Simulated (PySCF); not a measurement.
Run report: C₂H₇PSi, excited-state calculation

- system: C₂H₇PSi, SMILES P[SiH]1CC1
- method: TDDFT PBE0/def2-SVPD, vertical, gas phase, core orbitals frozen in the response (PySCF 2.14.0)

The geometry comes from this level: GFN2-xTB, MD frame at 625 fs, 400 K. It belongs to a series of runs on one base structure; here: MD frame at 625 fs, 400 K.

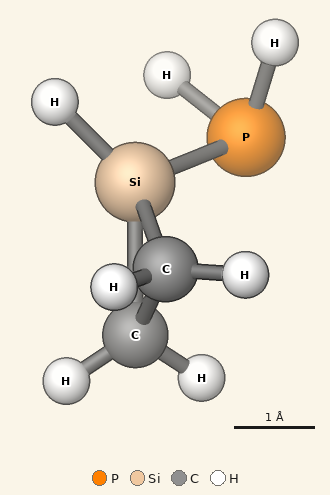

Figure 1. The structure as given in the input (ball-and-stick view, seen at an oblique angle).

Input
```
{"job": {"kind": "uv", "xc": "PBE0", "basis": "def2-SVPD", "nstates": 5, "ntriplets": 0}, "charge": 0, "multiplicity": 1}
P      2.135400    -2.170500     0.882900
Si     1.257700    -0.367100    -0.143600
C     -0.288600    -0.950600    -1.122800
C     -0.488900     0.203300    -0.067100
H      2.545600    -1.356400     1.975900
H      3.425700    -1.939700     0.336500
H      2.205700     0.715900    -0.353800
H     -0.730200    -1.907900    -0.843600
H     -0.438300    -0.750200    -2.132200
H     -0.882400     1.072300    -0.516900
H     -1.144900     0.089500     0.825200
```

The first line tells a small driver script what to run in PySCF; the rest is the geometry in Å.

Run on 1 CPU thread, shared host.

Run as:
```bash
OMP_NUM_THREADS=1 python <driver script> task.json out
```

Log
```
coarse grid: 9760 points
cycle   1  E = -710.4863201456  dE =  2.140e-01  |g| = 3.695e-01  |ddm| = 4.082e+00
cycle   2  E = -710.4361008046  dE =  5.022e-02  |g| = 5.475e-01  |ddm| = 1.161e+00
cycle   3  E = -710.5273507135  dE = -9.125e-02  |g| = 3.203e-02  |ddm| = 6.976e-01
cycle   4  E = -710.5276633336  dE = -3.126e-04  |g| = 1.360e-02  |ddm| = 8.683e-02
cycle   5  E = -710.5277130723  dE = -4.974e-05  |g| = 4.863e-03  |ddm| = 2.678e-02
cycle   6  E = -710.5277192941  dE = -6.222e-06  |g| = 8.816e-04  |ddm| = 7.541e-03
final grid: 83872 points
cycle   7  E = -710.6121220561  dE = -1.529e-05  |g| = 5.978e-03  |ddm| = 6.461e-02
cycle   8  E = -710.6121117173  dE =  1.034e-05  |g| = 8.386e-03  |ddm| = 1.718e-02
cycle   9  E = -710.6121322175  dE = -2.050e-05  |g| = 4.727e-04  |ddm| = 1.015e-02
cycle  10  E = -710.6121322930  dE = -7.550e-08  |g| = 1.410e-04  |ddm| = 1.126e-03
cycle  11  E = -710.6121322998  dE = -6.723e-09  |g| = 3.649e-05  |ddm| = 2.792e-04
cycle  12  E = -710.6121323001  dE = -3.304e-10  |g| = 1.425e-05  |ddm| = 6.982e-05
```

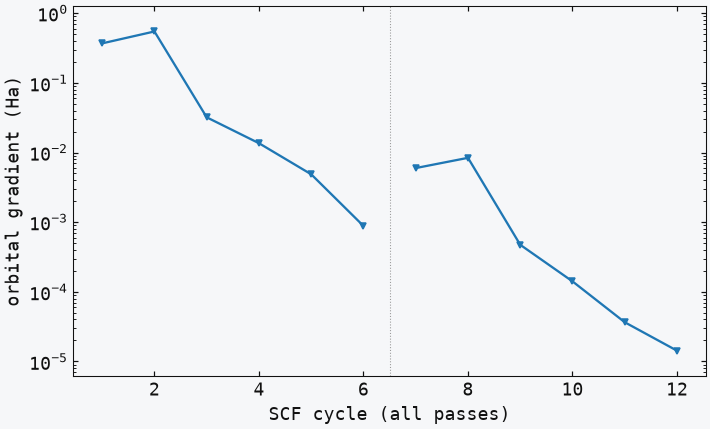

Figure 2. Convergence of the self-consistent field: orbital gradient against the SCF cycle. The dotted line marks the change from a coarse to the final integration grid. The first 6 cycles use a coarse grid, the final grid takes over at cycle 7, and the field converges after 12 cycles in all.

```
converged SCF energy = -710.6121323001

Static polarisability (au): isotropic 79.870, principal 66.193 73.700 99.717

Singlet excitations
state   eV       nm        f      main configurations
  1   5.3298    232.6   0.05119   H->L 0.95
  2   5.8780    210.9   0.00312   H->L+1 0.75, H-1->L 0.19
  3   6.0206    205.9   0.02424   H-1->L 0.68, H->L+1 0.17
  4   6.1672    201.0   0.00695   H->L+2 0.83
  5   6.3365    195.7   0.02990   H->L+3 0.59, H-2->L 0.27
```

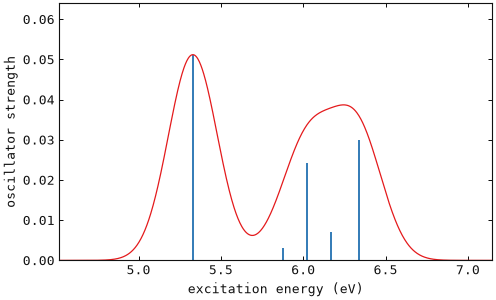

Figure 3. Computed excitations as sticks (degenerate states added up, dark ones marked on the axis), with a Gaussian envelope of 0.35 eV full width at half maximum, scaled to the tallest. Of the 5 states the lowest lies at 5.33 eV (f = 0.051); the strongest line is at 5.33 eV, or 233 nm (f = 0.051).

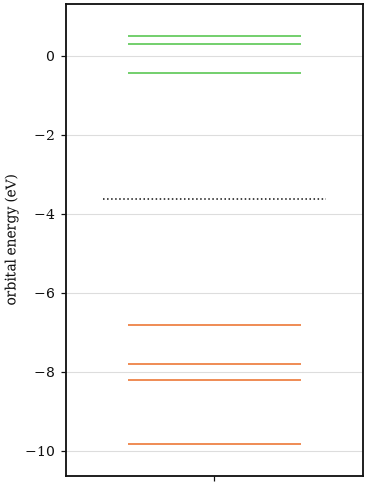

Figure 4. Orbital energies near the frontier; the dotted line parts filled from empty levels, and levels within 0.02 eV of each other stand side by side. Highest filled −6.82 eV, lowest empty −0.45 eV, 6.37 eV apart.

Summary

- outcome: converged
- total energy: −710.612132 hartree
- HOMO: −6.82 eV
- LUMO: −0.45 eV
- dipole moment: 0.64 D
- mean polarisability: 79.87 a.u.
- lowest excitation: 5.33 eV
- wall time: 16 s
- peak memory: 0.62 GiB
